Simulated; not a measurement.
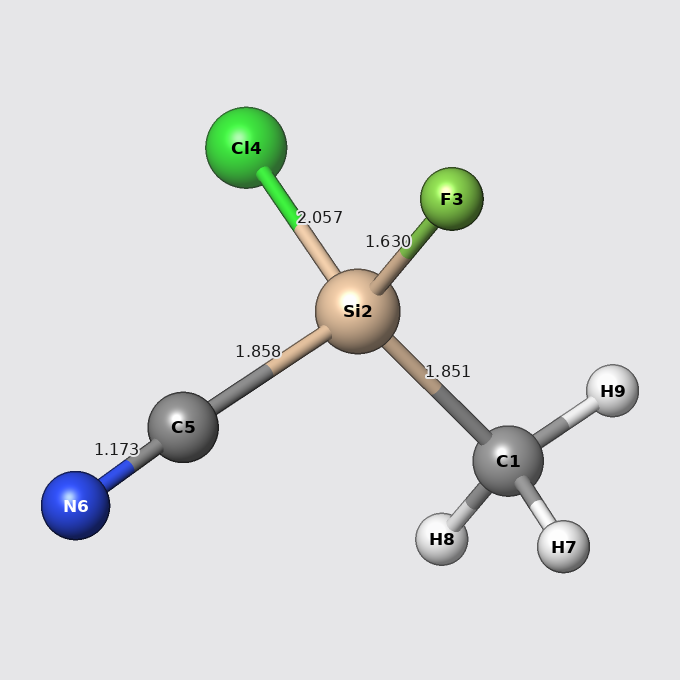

The numbers beside the sticks are distances in Å. Sticks don't show bond order. The computed structure is the end point of a PBE-D4/def2-SVP optimisation. No frequency run is at hand to confirm it as a minimum.

Which of the marked bonds are single, double, triple or aromatic?

Answer. C1–Si2 single; Si2–F3 single; Si2–Cl4 single; Si2–C5 single; C5–N6 triple.

Give the structure as SMILES.

Answer. C[Si@@](F)(Cl)C#N

The calculation behind this (9 atoms in its input) took 10 s of wall time on 2 threads of AMD EPYC 7R13. The host was shared, and the program was a development build.
